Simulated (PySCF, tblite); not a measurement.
**C₅H₁₁BSi: geometry, infrared bands and NMR shifts**

Aim: predict the infrared bands and NMR shifts of C₅H₁₁BSi (`B[C@]1(C(=C)C)C[SiH2]1`).

Programs: tblite 0.8.0 and PySCF 2.14.0, with density-fitted response routines of our own. Each step states its level of theory. These are calculated values for one molecule in the gas phase, unless marked as measured. Atoms count from 0, in the outputs and in this text.

### 1 The molecule as given

18 atoms, charge 0, multiplicity 1; geometry from: force field or distance geometry start.

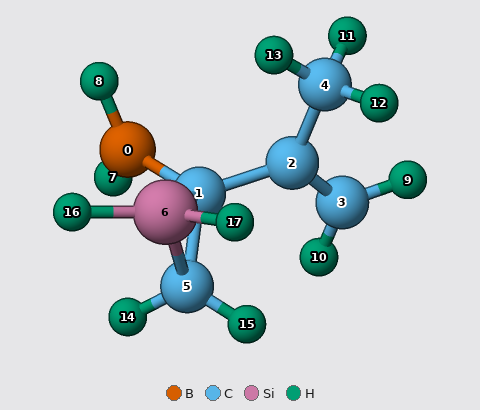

The starting geometry (boron orange, carbon blue, silicon pink, hydrogen teal), atoms numbered; sticks join atoms by distance.

### 2 Relaxing the molecule with GFN2-xTB

What the job is given:

```
{"job": {"kind": "relax", "xc": "GFN2-xTB", "basis": "xTB"}, "charge": 0, "multiplicity": 1}
B     -1.074400     1.736200     0.010400
C     -0.558800     0.248000    -0.141100
C      0.952500     0.025400    -0.123200
C      1.633300     0.076100    -1.284600
C      1.686700    -0.118500     1.181500
C     -1.354700    -0.663700    -1.012500
Si    -1.571000    -1.033900     0.826100
H     -1.174400     2.422600    -0.946000
H     -1.136900     2.235400     1.081100
H      2.709600    -0.048800    -1.276000
H      1.126200     0.220800    -2.226700
H      2.460900     0.669700     1.258200
H      2.168800    -1.112700     1.227200
H      1.006300    -0.017400     2.038400
H     -2.256600    -0.212900    -1.480500
H     -0.782300    -1.451500    -1.531600
H     -2.930600    -0.650800     1.240600
H     -0.913400    -2.317700     1.147200
```

The run is started by

```console
$ OMP_NUM_THREADS=1 python probes_run.py task.json out
```

This one command runs all jobs of the session in turn.

The program printed:

```text
step      E/eV     max force
  0    -521.52906    1.426
  1    -521.63522    0.944
  2    -521.71025    0.833
  3    -521.76880    0.512
  4    -521.79218    0.384
  5    -521.81959    0.497
  6    -521.84246    0.496
  7    -521.86394    0.363
  8    -521.88140    0.361
  9    -521.89799    0.340
 10    -521.91346    0.348
 11    -521.92618    0.285
 12    -521.93439    0.199
 13    -521.93918    0.197
 14    -521.94367    0.195
 15    -521.95045    0.297
 16    -521.96197    0.385
 17    -521.97970    0.503
 18    -521.99876    0.497
 19    -522.01918    0.345
 20    -522.03834    0.316
 21    -522.05855    0.382
 22    -522.08020    0.483
 23    -522.09300    0.512
 24    -522.11300    0.405
 25    -522.12924    0.399
 26    -522.14634    0.337
 27    -522.16199    0.416
 28    -522.17581    0.403
 29    -522.18436    0.249
 30    -522.19129    0.201
 31    -522.19753    0.214
 32    -522.19502    0.532
 33    -522.20979    0.313
 34    -522.21582    0.160
 35    -522.22645    0.210
 36    -522.23193    0.174
 37    -522.23722    0.193
 38    -522.24051    0.230
 39    -522.24286    0.146
 40    -522.24551    0.133
 41    -522.24857    0.126
 42    -522.25090    0.110
 43    -522.25325    0.097
 44    -522.25572    0.102
 45    -522.25889    0.117
 46    -522.26199    0.109
 47    -522.26435    0.119
 48    -522.26601    0.119
 49    -522.26757    0.108
 50    -522.26912    0.091
 51    -522.27044    0.078
 52    -522.27149    0.109
 53    -522.27241    0.110
 54    -522.27323    0.083
 55    -522.27391    0.063
 56    -522.27451    0.066
 57    -522.27512    0.066
 58    -522.27579    0.077
 59    -522.27648    0.084
 60    -522.27722    0.084
 61    -522.27810    0.079
 62    -522.27918    0.079
 63    -522.28022    0.087
 64    -522.28095    0.078
 65    -522.28152    0.078
 66    -522.28222    0.066
 67    -522.28309    0.057
 68    -522.28392    0.068
 69    -522.28455    0.060
 70    -522.28508    0.062
 71    -522.28575    0.064
 72    -522.28661    0.056
 73    -522.28746    0.064
 74    -522.28814    0.069
 75    -522.28876    0.064
 76    -522.28941    0.062
 77    -522.29003    0.065
 78    -522.29055    0.054
 79    -522.29098    0.048
 80    -522.29145    0.049
 81    -522.29202    0.062
 82    -522.29257    0.067
 83    -522.29308    0.063
 84    -522.29355    0.058
 85    -522.29401    0.047
 86    -522.29440    0.048
 87    -522.29474    0.051
 88    -522.29509    0.063
 89    -522.29557    0.063
 90    -522.29614    0.064
 91    -522.29669    0.063
 92    -522.29705    0.045
 93    -522.29732    0.039
 94    -522.29753    0.033
 95    -522.29783    0.047
 96    -522.29810    0.041
 97    -522.29844    0.041
 98    -522.29881    0.059
 99    -522.29924    0.069
100    -522.29976    0.069
101    -522.30035    0.065
102    -522.30083    0.068
103    -522.30077    0.124
104    -522.30139    0.039
105    -522.30158    0.036
106    -522.30215    0.037
107    -522.30248    0.038
108    -522.30292    0.054
109    -522.30330    0.058
110    -522.30386    0.055
111    -522.30437    0.050
112    -522.30493    0.045
113    -522.30529    0.050
114    -522.30549    0.061
115    -522.30576    0.038
116    -522.30623    0.051
117    -522.30673    0.061
118    -522.30732    0.051
119    -522.30772    0.046
120    -522.30804    0.044
121    -522.30833    0.039
122    -522.30870    0.041
123    -522.30910    0.045
124    -522.30932    0.065
125    -522.30968    0.042
126    -522.30992    0.034
127    -522.31036    0.038
128    -522.31068    0.056
129    -522.31131    0.081
130    -522.31179    0.070
131    -522.31223    0.049
132    -522.31243    0.032
133    -522.31253    0.034
134    -522.31263    0.022
135    -522.31274    0.024
136    -522.31291    0.034
137    -522.31304    0.038
138    -522.31328    0.045
139    -522.31356    0.045
140    -522.31402    0.062
141    -522.31458    0.071
142    -522.31515    0.059
143    -522.31556    0.047
144    -522.31571    0.077
145    -522.31600    0.052
146    -522.31621    0.030
147    -522.31655    0.037
148    -522.31664    0.023
149    -522.31672    0.013
150    -522.31674    0.009
```

Relaxation path: (not every step is listed)

| step | energy from step 0 (eV) | largest force (eV/Å) |
| --- | --- | --- |
| 0 | 0.0000 | 1.4256 |
| 1 | -0.1062 | 0.9439 |
| 2 | -0.1812 | 0.8329 |
| 3 | -0.2397 | 0.5119 |
| 4 | -0.2631 | 0.3837 |
| 5 | -0.2905 | 0.4966 |
| 6 | -0.3134 | 0.4957 |
| 7 | -0.3349 | 0.3631 |
| 8 | -0.3523 | 0.3610 |
| 21 | -0.5295 | 0.3815 |
| 34 | -0.6868 | 0.1602 |
| 47 | -0.7353 | 0.1190 |
| 60 | -0.7482 | 0.0840 |
| 73 | -0.7584 | 0.0639 |
| 86 | -0.7653 | 0.0476 |
| 99 | -0.7702 | 0.0687 |
| 112 | -0.7759 | 0.0447 |
| 125 | -0.7806 | 0.0420 |
| 138 | -0.7842 | 0.0450 |
| 145 | -0.7869 | 0.0520 |
| 146 | -0.7871 | 0.0299 |
| 147 | -0.7875 | 0.0372 |
| 148 | -0.7876 | 0.0231 |
| 149 | -0.7877 | 0.0129 |
| 150 | -0.7877 | 0.0095 |

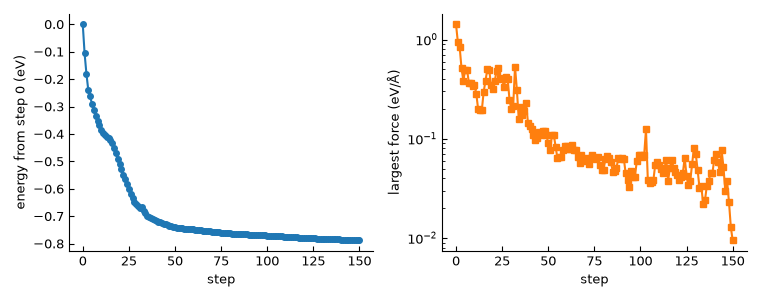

Energy and force, step by step.

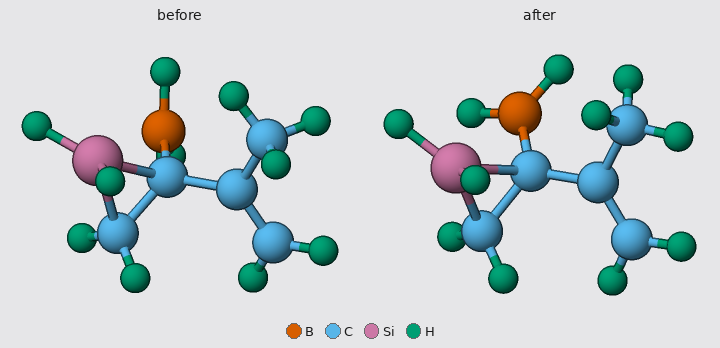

Before and after, at one scale.

Distances of close pairs at the start and the end, largest changes first:

| bond | before (Å) | after (Å) | change (Å) |
| --- | --- | --- | --- |
| B0–C1 | 1.582 | 1.521 | -0.061 |
| C1–Si6 | 1.898 | 1.956 | +0.058 |
| C1–C5 | 1.491 | 1.538 | +0.047 |
| C1–C2 | 1.528 | 1.483 | -0.045 |
| C5–H14 | 1.112 | 1.081 | -0.030 |
| Si6–H17 | 1.478 | 1.455 | -0.023 |
| C5–Si6 | 1.888 | 1.866 | -0.022 |
| C5–H15 | 1.104 | 1.082 | -0.022 |

The next job starts from the end point, and lists it.

### 3 Infrared spectrum with GFN2-xTB

What the job is given:

```
{"job": {"kind": "ir", "xc": "GFN2-xTB", "basis": "xTB"}, "charge": 0, "multiplicity": 1}
B     -1.092096     1.596917     0.307904
C     -0.499074     0.293773    -0.204988
C      0.965311     0.064747    -0.164830
C      1.680150    -0.150900    -1.262891
C      1.618856     0.125118     1.185375
C     -1.303864    -0.556485    -1.202890
Si    -1.578849    -1.155970     0.542314
H     -2.195415     1.884447     0.028542
H     -0.472530     2.327673     0.982765
H      2.748200    -0.286743    -1.227445
H      1.237402    -0.174353    -2.244072
H      2.699304     0.037973     1.099259
H      1.251620    -0.682510     1.819733
H      1.381399     1.064774     1.678808
H     -2.101648    -0.036995    -1.716028
H     -0.715643    -1.159446    -1.881417
H     -2.817612    -0.880428     1.246445
H     -0.814272    -2.305276     1.001760
```

The program printed:

```text
mode    cm-1     km/mol
  1      51.5      0.50
  2     109.9      0.62
  3     133.6      0.31
  4     184.9      3.14
  5     254.5      1.92
  6     316.2      2.41
  7     342.4      2.14
  8     389.7      5.93
  9     422.8      5.30
 10     431.3      4.01
 11     471.5     35.39
 12     512.4      2.57
 13     519.3    149.82
 14     608.5     15.04
 15     686.5     46.14
 16     716.7      8.32
 17     741.3    115.71
 18     771.4     49.71
 19     792.8     12.43
 20     815.1    106.88
 21     859.6     43.87
 22     873.1     33.71
 23     933.5     11.25
 24     967.6      1.61
 25    1016.7      8.05
 26    1042.0      4.09
 27    1044.4      3.87
 28    1123.4     17.52
 29    1167.3     19.10
 30    1260.7    102.23
 31    1309.0     81.21
 32    1398.8      9.40
 33    1422.7      3.34
 34    1428.5      2.78
 35    1480.1      3.48
 36    1485.7      2.26
 37    1694.8     28.53
 38    2336.1    258.82
 39    2366.0    279.63
 40    2601.1    178.58
 41    2628.7    176.74
 42    2989.8     42.50
 43    3034.0     20.18
 44    3038.8     29.76
 45    3056.2     11.02
 46    3065.6     20.04
 47    3100.3     32.72
 48    3120.3     56.93
```

Which atoms move in the most intense modes:

| cm⁻¹ | km/mol | atoms |
| --- | --- | --- |
| 519 | 149.8 | H17 49 %, H16 39 %, Si6 10 % |
| 741 | 115.7 | H17 45 %, H16 42 % |
| 815 | 106.9 | H7 36 %, H8 34 %, B0 25 % |
| 1261 | 102.2 | C1 21 %, B0 20 %, C2 18 %, H7 16 % |
| 2336 | 258.8 | H17 97 % |
| 2366 | 279.6 | H16 97 % |
| 2601 | 178.6 | H7 82 %, H8 13 % |
| 2629 | 176.7 | H8 79 %, H7 11 %, B0 10 % |

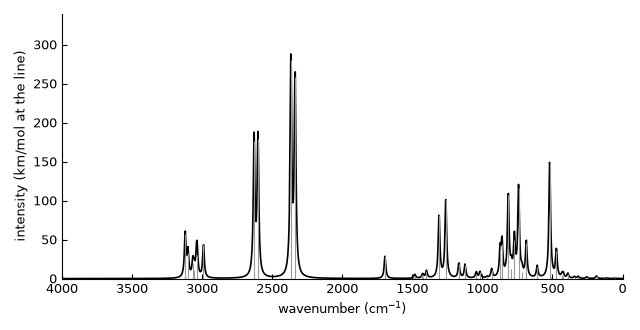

The infrared spectrum from these modes, unscaled. Lines are broadened to a width of 14 cm⁻¹ (Lorentzian).

### 4 Nuclear shieldings: PBE0/pcSseg-1

The job, as its differences from that of step 3:

```diff
@@ -1,2 +1,2 @@
-{"job": {"kind": "ir", "xc": "GFN2-xTB", "basis": "xTB"}, "charge": 0, "multiplicity": 1}
+{"job": {"kind": "nmr", "xc": "PBE0", "basis": "pcSseg-1"}, "charge": 0, "multiplicity": 1}
 B     -1.092096     1.596917     0.307904
```

Level: GIAO PBE0/pcSseg-1 NMR shielding, non-relativistic, gas phase.

The program printed:

```text
coarse grid: 14960 points
cycle   1  E = -510.8671398861  dE =  7.151e-01  |g| = 4.771e-01  |ddm| = 3.801e+00
cycle   2  E = -510.8129911222  dE =  5.415e-02  |g| = 6.384e-01  |ddm| = 1.341e+00
cycle   3  E = -510.9353909893  dE = -1.224e-01  |g| = 8.714e-02  |ddm| = 9.208e-01
cycle   4  E = -510.9371914462  dE = -1.800e-03  |g| = 3.437e-02  |ddm| = 1.235e-01
cycle   5  E = -510.9374463535  dE = -2.549e-04  |g| = 1.248e-02  |ddm| = 4.114e-02
cycle   6  E = -510.9374875336  dE = -4.118e-05  |g| = 3.589e-03  |ddm| = 1.782e-02
cycle   7  E = -510.9374907603  dE = -3.227e-06  |g| = 6.871e-04  |ddm| = 3.988e-03
final grid: 138272 points
cycle   8  E = -510.9791616363  dE = -5.177e-05  |g| = 8.163e-03  |ddm| = 4.277e-02
cycle   9  E = -510.9791459628  dE =  1.567e-05  |g| = 1.096e-02  |ddm| = 2.126e-02
cycle  10  E = -510.9791794830  dE = -3.352e-05  |g| = 1.836e-03  |ddm| = 1.384e-02
cycle  11  E = -510.9791803062  dE = -8.232e-07  |g| = 3.362e-04  |ddm| = 1.890e-03
cycle  12  E = -510.9791803308  dE = -2.460e-08  |g| = 1.448e-04  |ddm| = 4.779e-04
cycle  13  E = -510.9791803363  dE = -5.475e-09  |g| = 3.498e-05  |ddm| = 1.937e-04
cycle  14  E = -510.9791803366  dE = -2.930e-10  |g| = 8.854e-06  |ddm| = 4.253e-05
converged SCF energy = -510.9791803366

GIAO shielding tensors (ppm)
atom      isotropic    diamagn.    paramagn.     s11        s22        s33       span
  0 B       37.900     192.832    -154.932    -23.335     10.875    126.160    149.495
  1 C      126.498     260.620    -134.122     59.175    156.224    164.095    104.920
  2 C       31.210     258.278    -227.067    -86.798     26.453    153.976    240.774
  3 C       71.499     253.158    -181.659    -31.935     93.979    152.452    184.387
  4 C      157.957     247.263     -89.306    135.476    152.473    185.921     50.445
  5 C      168.603     254.315     -85.711    138.461    178.625    188.723     50.261
  6 Si     483.227     881.956    -398.729    380.420    400.631    668.631    288.211
  7 H       25.830      31.481      -5.651     19.588     27.197     30.704     11.116
  8 H       24.905      31.100      -6.195     19.584     26.386     28.746      9.162
  9 H       26.595      31.312      -4.717     23.737     25.179     30.868      7.131
 10 H       26.550      33.124      -6.574     22.978     24.917     31.754      8.776
 11 H       29.830      30.302      -0.472     25.548     28.214     35.727     10.179
 12 H       30.042      30.759      -0.717     25.403     30.478     34.245      8.842
 13 H       28.973      30.341      -1.368     24.781     27.969     34.169      9.387
 14 H       29.758      31.741      -1.983     24.350     25.652     39.271     14.921
 15 H       29.728      33.006      -3.278     24.661     27.835     36.688     12.027
 16 H       28.878      30.363      -1.485     23.665     25.989     36.980     13.314
 17 H       29.260      30.832      -1.572     24.385     27.256     36.139     11.754
```

Run time: 52 s. Hardware: 1 thread of Arm Neoverse N1, shared host; peak memory 0.83 GiB.

The references, computed at this level on geometries of the same kind, shield at (ppm): ¹H TMS 31.72, ¹³C TMS 186.9, ²⁹Si TMS 349.2, ¹¹B BF3·OEt2 100.1. Their shielding less the atom's gives the shift. The references are single molecules in the gas phase. Atoms listed in one row are averaged.

| atoms | environment | σ (ppm) | δ (ppm) | δ scaled to CDCl3 |
| --- | --- | --- | --- | --- |
| C2 | fully substituted alkene carbon | 31.2 | 155.7 | 150.1 |
| C3 | terminal =CH2 carbon | 71.5 | 115.4 | 110.7 |
| C1 | three-membered-ring carbon | 126.5 | 60.4 | 57.1 |
| C4 | allylic methyl carbon | 158.0 | 29.0 | 26.4 |
| C5 | three-membered-ring carbon | 168.6 | 18.3 | 16.0 |
| H7, H8 | hydrogen on a boron bonded to C | 25.37 | 6.35 | – |
| H10 | hydrogen on a terminal =CH2 carbon | 26.55 | 5.17 | 4.98 |
| H9 | hydrogen on a terminal =CH2 carbon | 26.59 | 5.12 | 4.93 |
| H16 | hydrogen on a silicon bonded to 2 C, in a 3-membered ring | 28.88 | 2.84 | – |
| H17 | hydrogen on a silicon bonded to 2 C, in a 3-membered ring | 29.26 | 2.46 | – |
| H11, H12, H13 | hydrogen on an allylic methyl carbon | 29.61 | 2.10 | 2.09 |
| H15 | hydrogen on a three-membered-ring carbon | 29.73 | 1.99 | 1.98 |
| H14 | hydrogen on a three-membered-ring carbon | 29.76 | 1.96 | 1.95 |
| B0 | boron bonded to C, 2 H | 37.9 | 62.2 | – |
| Si6 | silicon bonded to 2 C, 2 H, in a 3-membered ring | 483.2 | -134.1 | – |

The scaled column applies a straight-line fit of computed shieldings to shifts measured in CDCl3 (root-mean-square error 0.16 ppm for H, 1.9 ppm for C).

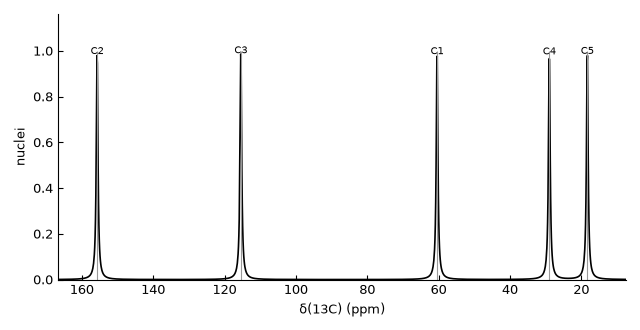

¹³C lines at the computed shifts, without couplings. Lines are broadened to a width of 0.55 ppm (Lorentzian).

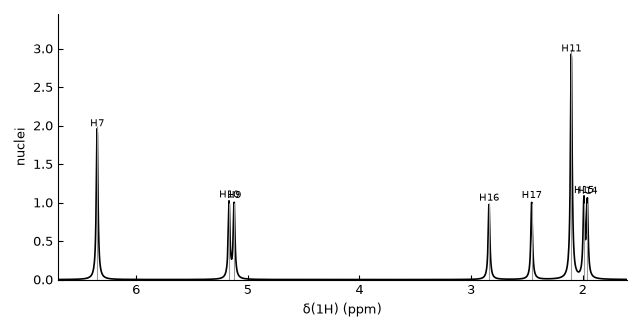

¹H lines at the computed shifts, without couplings. Lines are broadened to a width of 0.02 ppm (Lorentzian).

Charges from the same density, by scheme (e):

| atoms | Mulliken | IAO | Hirshfeld | ESP fit |
| --- | --- | --- | --- | --- |
| B0 | 0.26 | -0.05 | 0.08 | 0.03 |
| C1 | -0.69 | -0.27 | -0.10 | 0.14 |
| C2 | -0.30 | 0.04 | 0.02 | 0.28 |
| C3 | -0.06 | -0.35 | -0.12 | -0.63 |
| C4 | -0.14 | -0.42 | -0.12 | -0.53 |
| C5 | -0.31 | -0.50 | -0.15 | -0.58 |
| Si6 | 0.49 | 0.66 | 0.34 | 0.23 |

Mulliken charges:

B0 0.26; C1 -0.69; C2 -0.30; C3 -0.06; C4 -0.14; C5 -0.31; Si6 0.49; H7 -0.02; H8 -0.01; H9 0.10; H10 0.10; H11 0.11; H12 0.12; H13 0.14; H14 0.15; H15 0.15; H16 -0.04; H17 -0.04

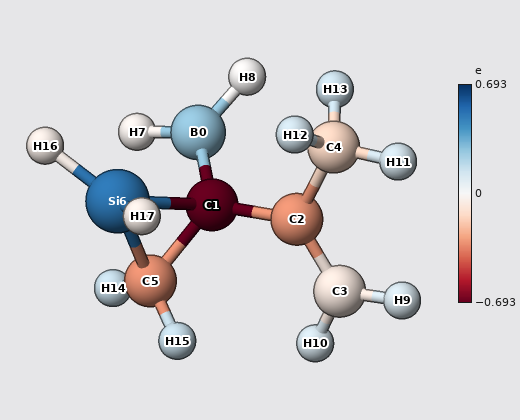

Mulliken charges, as colours on the atoms.

Mayer bond orders: B0–C1 1.06, C1–C2 1.00, C2–C3 1.98, C2–C4 1.05, C1–C5 0.90, C5–Si6 0.97, Si6–C1 0.76.

Ring of atoms C1, C5, Si6: NICS(0) -28.4, NICS(1) -7.6, NICS(1)zz -16.0 ppm (means of both faces).

In rings of three or four atoms NICS is ruled by the nearby σ bonds, so it says little on aromaticity.

### 5 What came out

| quantity | value |
| --- | --- |
| strongest single infrared mode (GFN2-xTB) | 2366 cm⁻¹, 280 km/mol |
| zero-point energy (GFN2-xTB) | 87.4 kcal/mol |
| ¹³C shifts against TMS (PBE0/pcSseg-1) | 155.7, 115.4, 60.4, 29.0, 18.3 ppm |
| ¹H shifts against TMS (PBE0/pcSseg-1, means over atoms taken as alike) | 6.35, 5.17, 5.12, 2.84, 2.46, 2.10, 1.99, 1.96 ppm |
| ¹¹B shifts against BF3·OEt2 (PBE0/pcSseg-1) | 62.2 ppm |
| ²⁹Si shifts against TMS (PBE0/pcSseg-1) | -134.1 ppm |

**Reading.** Relaxing lowered the energy by 0.788 eV in 150 steps; the close pair that moved most is B0–C1, from 1.582 to 1.521 Å. No mode is imaginary among the 48: a minimum at this level. The strongest single mode, at 2366 cm⁻¹, moves mainly H16. Unscaled tight-binding wavenumbers are off by several per cent, some by more. Its intensities can rank the bands wrongly. The most deshielded carbon is C2 (fully substituted alkene carbon), at 155.7 ppm: the olefinic region. At PBE0/pcSseg-1: The widest tensor belongs to Si6: span 288 ppm, with a paramagnetic part of -399 ppm.
